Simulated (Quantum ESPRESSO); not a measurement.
# 2H-MoTe2, 1 layer, rectangular cell: a series in strain along the first axis, part 2 of 7

Wanted: a table for 2H-MoTe2, 1 layer, rectangular cell against strain along the first axis, and what can be fitted to it.

Quantum ESPRESSO 7.5; plane-wave DFT, PBE, GBRV ultrasoft pseudopotentials.

So far. Step 2 (Relaxing cell and ions of the reference):  The last row is no step: it is a fresh SCF in the final cell with a new plane-wave basis, -0 meV from the row before.

### Step 3. Relaxing the ions, -4 %

The input, m0.relax.in:

```
&control
  prefix = 'm0.relax'
  outdir = './out'
  pseudo_dir = './pseudo'
  nstep = 40
  forc_conv_thr = 0.0003
  calculation = 'relax'
  tstress = .true.
/
&system
  ibrav = 0
  nat = 6
  ntyp = 2
  ecutwfc = 50
  ecutrho = 250
  occupations = 'smearing'
  smearing = 'fd'
  degauss = 0.002
/
&electrons
  conv_thr = 1e-09
  mixing_beta = 0.4
  electron_maxstep = 120
  mixing_mode = 'plain'
/
&ions
/
ATOMIC_SPECIES
  Te  127.6000  te_pbe_v1.uspp.F.UPF
  Mo  95.9500  mo_pbe_v1.uspp.F.UPF
CELL_PARAMETERS angstrom
  3.42377844192000 0.00000000000000 0.00000000000000
  0.00000000000000 6.17743994600000 0.00000000000000
  0.00000000000000 0.00000000000000 18.77410263100000
ATOMIC_POSITIONS crystal
  Te  0.999999999900 0.333331799500 0.403502200200
  Te  0.500000000000 0.833331937800 0.403502216500
  Mo  0.000000000000 0.000002960500 0.500000000000
  Mo  0.500000000000 0.500002898100 0.500000000000
  Te  0.999999999900 0.333331799500 0.596497799800
  Te  0.500000000000 0.833331937800 0.596497783500
K_POINTS automatic
  8 6 1 0 0 0
```

Launch:

```bash
OMP_NUM_THREADS=1 mpirun -n 4 pw.x -nk 2 -in m0.relax.in > m0.relax.out
```

What it wrote:

```text
[banner, memory and clock lines left out]
Program PWSCF v.7.5 starts
[citation notice left out]

[...]
Message from routine setup:
[...]
bravais-lattice index     =            0
     lattice parameter (alat)  =       6.4700  a.u.
     unit-cell volume          =    2679.6000 (a.u.)^3
     number of atoms/cell      =            6
     number of atomic types    =            2
     number of electrons       =        52.00
     number of Kohn-Sham states=           31
     kinetic-energy cutoff     =      50.0000  Ry
     charge density cutoff     =     250.0000  Ry
     scf convergence threshold =      1.0E-09
     mixing beta               =       0.4000
     number of iterations used =            8  plain     mixing
     energy convergence thresh.=      1.0E-04
     force convergence thresh. =      3.0E-04
     Exchange-correlation= SLA  PW   PBE  PBE
                           (   1   4   3   4   0   0   0)
     nstep                     =           40

[...]
PseudoPot. # 1 for Te read from file:
     ./pseudo/te_pbe_v1.uspp.F.UPF
     Pseudo is Ultrasoft + core correction, Zval =  6.0
     Generated by new atomic code, or converted to UPF format
     Using radial grid of  891 points,  5 beta functions with:
                l(1) =   0
                l(2) =   0
                l(3) =   1
                l(4) =   1
                l(5) =   2
     Q(r) pseudized with  6 coefficients,  rinner =    1.800   1.800   1.800
                                                       1.800   1.800

     PseudoPot. # 2 for Mo read from file:
     ./pseudo/mo_pbe_v1.uspp.F.UPF
     Pseudo is Ultrasoft + core correction, Zval = 14.0
     Generated by new atomic code, or converted to UPF format
     Using radial grid of  889 points,  6 beta functions with:
                l(1) =   0
                l(2) =   0
                l(3) =   1
                l(4) =   1
                l(5) =   2
                l(6) =   2
     Q(r) pseudized with  6 coefficients,  rinner =    1.000   1.000   1.000
                                                       1.000   1.000

     atomic species   valence    mass     pseudopotential
     Te                6.00   127.60000     Te( 1.00)
     Mo               14.00    95.95000     Mo( 1.00)

      4 Sym. Ops. (no inversion) found

[...]
number of k points=    20  Fermi-Dirac smearing, width (Ry)=  0.0020
[...]
Dense  grid:   178969 G-vectors     FFT dimensions: (  36,  60, 180)

     Smooth grid:   127983 G-vectors     FFT dimensions: (  30,  54, 160)

     Initial potential from superposition of free atoms

     starting charge      51.9970, renormalised to      52.0000

     negative rho (up, down):  4.296E-03 0.000E+00
     Starting wfcs are   42 randomized atomic wfcs

     per-process dynamical memory:   106.8 Mb

     Self-consistent Calculation

     iteration #  1     ecut=    50.00 Ry     beta= 0.40
     Davidson diagonalization with overlap
     ethr =  1.00E-02,  avg # of iterations =  2.0

     negative rho (up, down):  4.487E-03 0.000E+00

     total energy              =    -384.17594823 Ry
     estimated scf accuracy    <       1.26399478 Ry

     iteration #  2     ecut=    50.00 Ry     beta= 0.40
[...]
negative rho (up, down):  4.034E-03 0.000E+00

[...]
total energy              =    -384.26266135 Ry
     estimated scf accuracy    <       5.26745566 Ry

     iteration #  3     ecut=    50.00 Ry     beta= 0.40
[...]
negative rho (up, down):  4.069E-03 0.000E+00

[...]
total energy              =    -384.75934451 Ry
     estimated scf accuracy    <       0.07503473 Ry

     iteration #  4     ecut=    50.00 Ry     beta= 0.40
[...]
negative rho (up, down):  4.267E-03 0.000E+00

[...]
total energy              =    -384.76859177 Ry
     estimated scf accuracy    <       0.02475982 Ry

     iteration #  5     ecut=    50.00 Ry     beta= 0.40
[...]
negative rho (up, down):  4.313E-03 0.000E+00

[...]
total energy              =    -384.76864534 Ry
     estimated scf accuracy    <       0.06861378 Ry

     iteration #  6     ecut=    50.00 Ry     beta= 0.40
[...]
negative rho (up, down):  4.337E-03 0.000E+00

[...]
total energy              =    -384.76743452 Ry
     estimated scf accuracy    <       0.02470885 Ry

[...]
iteration # 20     ecut=    50.00 Ry     beta= 0.40
[...]
negative rho (up, down):  4.328E-03 0.000E+00

[...]
total energy              =    -384.76915720 Ry
     estimated scf accuracy    <       0.00000003 Ry

     iteration # 21     ecut=    50.00 Ry     beta= 0.40
[...]
negative rho (up, down):  4.328E-03 0.000E+00

[...]
total energy              =    -384.76915721 Ry
     estimated scf accuracy    <       0.00000002 Ry

     iteration # 22     ecut=    50.00 Ry     beta= 0.40
[...]
negative rho (up, down):  4.328E-03 0.000E+00

[...]
total energy              =    -384.76915721 Ry
     estimated scf accuracy    <          1.0E-09 Ry

     iteration # 23     ecut=    50.00 Ry     beta= 0.40
[...]
negative rho (up, down):  4.328E-03 0.000E+00

[...]
End of self-consistent calculation

          k = 0.0000 0.0000 0.0000 ( 15963 PWs)   bands (ev):

   -59.9310 -59.9217 -34.1147 -34.1117 -34.0877 -33.9838 -33.9550 -33.9280
   -12.0388 -11.1023 -10.0704  -9.8046  -4.8531  -4.3713  -3.9685  -2.7064
    -1.2821  -1.1606  -1.0793  -1.0575  -0.6643  -0.1474  -0.1274   0.0131
     0.1735   0.8373   2.3565   2.5088   3.7571   4.0414   4.0563

          k = 0.0000 0.0924 0.0000 ( 16034 PWs)   bands (ev):

   -59.9303 -59.9223 -34.1129 -34.1032 -34.0895 -33.9925 -33.9532 -33.9298
   -11.9440 -11.0368 -10.2701  -9.9252  -4.5443  -4.2667  -3.7253  -2.7606
    -1.3295  -1.2644  -1.2139  -1.0331  -0.5838  -0.2386  -0.1118  -0.1020
     0.1654   0.7025   2.3688   2.4718   3.3995   3.4570   3.8476

[...]
the Fermi energy is     1.3665 ev

!    total energy              =    -384.76915721 Ry
     estimated scf accuracy    <          5.9E-10 Ry
     smearing contrib. (-TS)   =      -0.00000000 Ry
     internal energy E=F+TS    =    -384.76915721 Ry

     The total energy is F=E-TS. E is the sum of the following terms:
     one-electron contribution =   -1589.80182230 Ry
     hartree contribution      =     798.45777415 Ry
     xc contribution           =     -96.73038611 Ry
     ewald contribution        =     503.30527705 Ry

     convergence has been achieved in  23 iterations

     negative rho (up, down):  4.328E-03 0.000E+00

     Forces acting on atoms (cartesian axes, Ry/au):

     atom    1 type  1   force =     0.00000000   -0.00594988   -0.01522534
     atom    2 type  1   force =     0.00000000   -0.00595027   -0.01522541
     atom    3 type  2   force =     0.00000000    0.01189985    0.00000000
     atom    4 type  2   force =     0.00000000    0.01190044    0.00000000
     atom    5 type  1   force =     0.00000000   -0.00594988    0.01522534
     atom    6 type  1   force =     0.00000000   -0.00595027    0.01522541

     Total force =     0.036771     Total SCF correction =     0.000052

     Computing stress (Cartesian axis) and pressure

     negative rho (up, down):  4.328E-03 0.000E+00
          total   stress  (Ry/bohr**3)                   (kbar)     P=       15.08
   0.00017948   0.00000000   0.00000000           26.40        0.00        0.00
   0.00000000   0.00005050   0.00000000            0.00        7.43        0.00
   0.00000000   0.00000000   0.00007762            0.00        0.00       11.42

     BFGS Geometry Optimization
     Energy error            =      1.4E-03 Ry
     Gradient error          =      1.5E-02 Ry/Bohr

     number of scf cycles    =   1
     number of bfgs steps    =   0

     energy             new  =    -384.7691572124 Ry

     new trust radius        =       0.0163468258 bohr
     new conv_thr            =       0.0000000010 Ry

ATOMIC_POSITIONS (crystal)
Te               0.9999999999        0.3328221157        0.4030730505
Te               0.5000000000        0.8328222209        0.4030730648
Mo               0.0000000000        0.0010223362        0.5000000000
Mo               0.5000000000        0.5010223240        0.5000000000
Te               0.9999999999        0.3328221157        0.5969269495
Te               0.5000000000        0.8328222209        0.5969269352

[...]
NEW-OLD atomic charge density approx. for the potential

     negative rho (up, down):  4.317E-03 0.000E+00

     per-process dynamical memory:   133.1 Mb

[...]
!    total energy              =    -384.77026477 Ry
[...]
Total force =     0.023714     Total SCF correction =     0.000009
[...]
number of bfgs steps    =   1
[...]
energy             new  =    -384.7702647726 Ry
[...]
new trust radius        =       0.0179815084 bohr
[...]
!    total energy              =    -384.77093487 Ry
[...]
Total force =     0.011232     Total SCF correction =     0.000022
[...]
number of bfgs steps    =   2
[...]
energy             new  =    -384.7709348653 Ry
[...]
new trust radius        =       0.0165378279 bohr
[...]
!    total energy              =    -384.77113962 Ry
[...]
Total force =     0.003166     Total SCF correction =     0.000020
[...]
number of bfgs steps    =   3
[...]
energy             new  =    -384.7711396171 Ry
[...]
new trust radius        =       0.0021060524 bohr
[...]
!    total energy              =    -384.77114875 Ry
[...]
Total force =     0.002007     Total SCF correction =     0.000007
[...]
number of bfgs steps    =   4
[...]
energy             new  =    -384.7711487491 Ry
[...]
new trust radius        =       0.0022744021 bohr
[...]
Self-consistent Calculation

     iteration #  1     ecut=    50.00 Ry     beta= 0.40
     Davidson diagonalization with overlap
     ethr =  1.00E-06,  avg # of iterations =  3.0

     Threshold (ethr) on eigenvalues was too large:
     Diagonalizing with lowered threshold

     Davidson diagonalization with overlap
     ethr =  1.99E-09,  avg # of iterations =  5.7

     negative rho (up, down):  4.297E-03 0.000E+00

     total energy              =    -384.77115360 Ry
     estimated scf accuracy    <       0.00000104 Ry

[...]
iteration # 10     ecut=    50.00 Ry     beta= 0.40
[...]
negative rho (up, down):  4.298E-03 0.000E+00

[...]
End of self-consistent calculation

          k = 0.0000 0.0000 0.0000 ( 15963 PWs)   bands (ev):

   -59.9233 -59.9142 -34.1019 -34.0924 -34.0758 -33.9668 -33.9311 -33.9045
   -11.9582 -11.0893  -9.9818  -9.7710  -4.7939  -4.3013  -3.9238  -2.6025
    -1.2072  -1.1487  -1.1367  -0.9100  -0.5475  -0.1196  -0.1085   0.1486
     0.1654   0.9346   2.3815   2.5143   3.8307   3.9840   4.0394

          k = 0.0000 0.0924 0.0000 ( 16034 PWs)   bands (ev):

   -59.9227 -59.9148 -34.1002 -34.0841 -34.0775 -33.9754 -33.9293 -33.9063
   -11.8636 -11.0228 -10.1839  -9.8939  -4.4753  -4.1951  -3.6789  -2.6643
    -1.3574  -1.1196  -1.0888  -1.0799  -0.4674  -0.2280  -0.0886   0.0477
     0.1440   0.8035   2.3685   2.4921   3.3930   3.4526   3.8374

[...]
the Fermi energy is     1.4039 ev

!    total energy              =    -384.77115386 Ry
     estimated scf accuracy    <          9.0E-12 Ry
     smearing contrib. (-TS)   =      -0.00000000 Ry
     internal energy E=F+TS    =    -384.77115386 Ry

     The total energy is F=E-TS. E is the sum of the following terms:
     one-electron contribution =   -1578.22384701 Ry
     hartree contribution      =     792.70434226 Ry
     xc contribution           =     -96.65347364 Ry
     ewald contribution        =     497.40182453 Ry

     convergence has been achieved in  10 iterations

     negative rho (up, down):  4.298E-03 0.000E+00

     Forces acting on atoms (cartesian axes, Ry/au):

     atom    1 type  1   force =     0.00000000    0.00007999    0.00005797
     atom    2 type  1   force =     0.00000000    0.00008028    0.00005772
     atom    3 type  2   force =     0.00000000   -0.00015983    0.00000000
     atom    4 type  2   force =     0.00000000   -0.00016071    0.00000000
     atom    5 type  1   force =     0.00000000    0.00007999   -0.00005797
     atom    6 type  1   force =     0.00000000    0.00008028   -0.00005772

     Total force =     0.000301     Total SCF correction =     0.000007

     Computing stress (Cartesian axis) and pressure

     negative rho (up, down):  4.298E-03 0.000E+00
          total   stress  (Ry/bohr**3)                   (kbar)     P=        8.24
   0.00014167   0.00000000   0.00000000           20.84        0.00        0.00
   0.00000000   0.00002705   0.00000000            0.00        3.98        0.00
   0.00000000   0.00000000  -0.00000063            0.00        0.00       -0.09

     Energy error            =      5.1E-06 Ry
     Gradient error          =      1.6E-04 Ry/Bohr

     bfgs converged in   6 scf cycles and   5 bfgs steps
     (criteria: energy <  1.0E-04 Ry, force <  3.0E-04 Ry/Bohr)

     End of BFGS Geometry Optimization

     Final energy             =    -384.7711538567 Ry

     File ./out/m0.relax.bfgs deleted, as requested
Begin final coordinates

ATOMIC_POSITIONS (crystal)
Te               0.9999999999        0.3322426372        0.4020304785
Te               0.5000000000        0.8322426006        0.4020304839
Mo               0.0000000000        0.0021813615        0.5000000000
Mo               0.5000000000        0.5021814961        0.5000000000
Te               0.9999999999        0.3322426372        0.5979695215
Te               0.5000000000        0.8322426006        0.5979695161
End final coordinates

[...]
```

The job ended after 6.4 min (4 MPI ranks of Arm Neoverse V2, shared host; peak memory 1.1 GiB; 25 min of CPU time).

Relaxation path:

```
step  energy less that of the first step (eV)  largest force (eV/Å)
   1                                   0.0000                0.4203
   2                                  -0.0151                0.2826
   3                                  -0.0242                0.1418
   4                                  -0.0270                0.0390
   5                                  -0.0271                0.0281
   6                                  -0.0272                0.0041
```

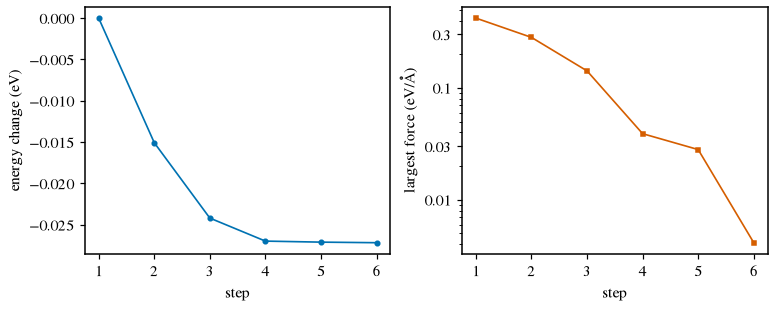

Energy and largest force along the relaxation.

The atoms that moved most (Å):

```
atom     dx      dy      dz  length
 Te2  0.000  -0.007  -0.028   0.028
 Te6  0.000  -0.007   0.028   0.028
 Te5  0.000  -0.007   0.028   0.028
 Te1  0.000  -0.007  -0.028   0.028
 Mo4  0.000   0.013   0.000   0.013
 Mo3  0.000   0.013   0.000   0.013
```

Final coordinates:

```cif
data_structure
_symmetry_space_group_name_H-M 'P 1'
_symmetry_Int_Tables_number 1
_cell_length_a 3.4238
_cell_length_b 6.1774
_cell_length_c 18.7741
_cell_angle_alpha 90.000
_cell_angle_beta 90.000
_cell_angle_gamma 90.000
_cell_volume 397.08
loop_
_atom_site_label
_atom_site_type_symbol
_atom_site_fract_x
_atom_site_fract_y
_atom_site_fract_z
_atom_site_occupancy
Te1 Te 0.00000 0.33224 0.40203 1
Te2 Te 0.50000 0.83224 0.40203 1
Mo3 Mo 0.00000 0.00218 0.50000 1
Mo4 Mo 0.50000 0.50218 0.50000 1
Te5 Te 0.00000 0.33224 0.59797 1
Te6 Te 0.50000 0.83224 0.59797 1
```

The relaxation lowers the energy by 5 meV an atom.

Read from the output:

* free energy: -5235.0782 eV
* Fermi energy: 1.404 eV

[end of part 2 of 7]

[Logs are printed without paths, hosts, clocks, repeated set-up lines and the standing remarks that a program may print on its own settings, such as how far it seeks lower states.]

[Hosts, paths, dates, database ids (printed as entryN), source tags and the programs' standing remarks are cut or masked in the printed files.]

[Maps of the electrostatic potential energy from the unnamed code leave out the sawtooth potential of an applied field or a dipole correction, so their vacuum need not be flat; planar profiles and work functions include it.]
